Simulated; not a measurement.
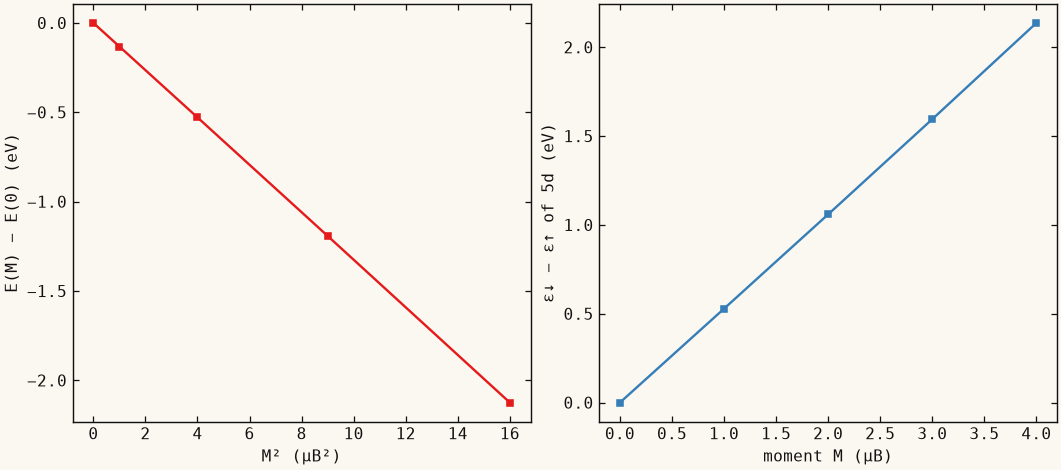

For Os in [Xe] 4f14 5d6 6s2, the spin moment of the 5d shell is fixed at a series of values. Method: scalar-relativistic Kohn-Sham, LDA (Slater exchange, Perdew-Wang correlation), spin-polarised, spherical densities, finite nucleus; computed with the in-house radial solver. The plot shows the energy and the exchange splitting.

Describe both curves.

Answer. The energy falls with the moment, to −2.12 eV at M = 4 μB, the largest moment run, in line with Hund's first rule (at fractional spins the functional's fractional-spin error adds to the fall). A fit E = −I M²/4 gives an exchange integral I of about 0.53 eV, and the exchange splitting grows nearly in proportion to M, to 2.14 eV (0.53 eV per μB).

Timing: 5 timed runs behind this took 0.28 to 0.3 s of wall time each (median 0.28 s), on one thread (processor not recorded).
